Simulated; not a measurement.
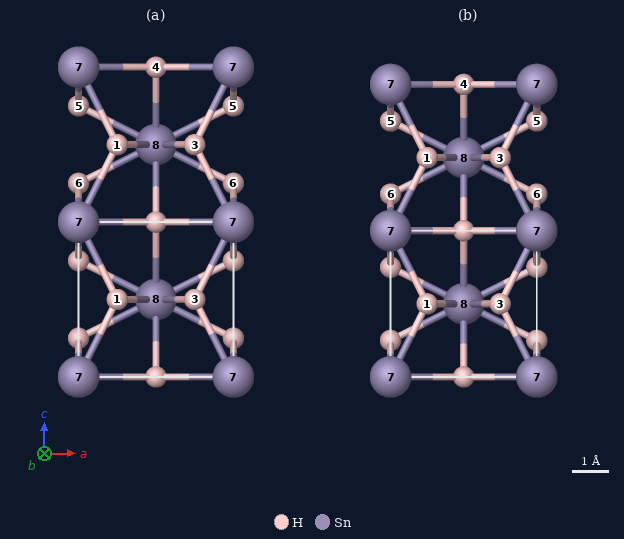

The structure of a crystal of SnH$_{3}$ (a generated structure, set up in Pm-3n) before (left) and after (right) a relaxation, at one scale.

A ball-and-stick model of the cell of the calculation, repeated 1 × 1 × 2 with one cell outlined, seen along the b axis.

The calculation used DFT, PAW plane waves, r2SCAN.

The input:
```yaml
crystal:
  lattice:
    - [4.334147, 0.0, 0.0]
    - [0.0, 4.334147, 0.0]
    - [0.0, 0.0, 4.334147]
  atoms:
    - { symbol: H, position: [0.25, 0.0, 0.5] }
    - { symbol: H, position: [0.5, 0.75, 0.0] }
    - { symbol: H, position: [0.75, 0.0, 0.5] }
    - { symbol: H, position: [0.5, 0.25, 0.0] }
    - { symbol: H, position: [0.0, 0.5, 0.75] }
    - { symbol: H, position: [0.0, 0.5, 0.25] }
    - { symbol: Sn, position: [0.0, 0.0, 0.0] }
    - { symbol: Sn, position: [0.5, 0.5, 0.5] }
  symmetry: { tolerance: 0.0003 }
kpoints:
  mp_grid: { grid: [4, 4, 4], shift: [0.5, 0.5, 0.5] }
magnetization:
  spin_polarized: false
scf:
  occupations: { method: gaussian, width: 0.0101 }
hamiltonian:
  pseudopotentials: { kind: paw }
  xc: r2scan
basis:
  ecutwfc: 500
  xc_grid: 4
output:
  forces: true
  stress: true
  eigenvalues: true
relax:
  max_steps: 40
  cell: {}
```

Command:
```bash
dft run input.yaml --threads 1 --pin off --max-ram 2560MiB --backend cpu --events-out ev --progress --plain --runs-dir out
```

> Describe what moved and what it gained.

No atom moves by more than 0.005 Å relative to the cell. The drawn cell changes as follows: a = b = c 4.334 → 4.092 Å (−5.6 %); the volume changes by −15.8 %. Near-neighbour distances that change, for instance: H1–Sn7 2.423 → 2.288 Å. The space group stays Pm-3n (No. 223). Over 3 accepted moves (4 points after the start) the energy falls by 56.8 meV per atom. All forces vanish by symmetry, so only the cell relaxes. Pressure: −9.71 GPa at the start and −0.01 GPa at the end. The SCF was repeated once at an unchanged geometry on a basis and grid sized afresh for the cell, which shifted the energy by 0.2 meV per atom at most. The run may lie on a higher electronic state than the lowest, so the end point isn't shown to be the ground-state structure.

The run behind this (8 atoms in its input) took 13 s of wall time on one thread of Intel Xeon Platinum 8375C (Ice Lake). The host was shared, so the time is rough. The program was a development build.
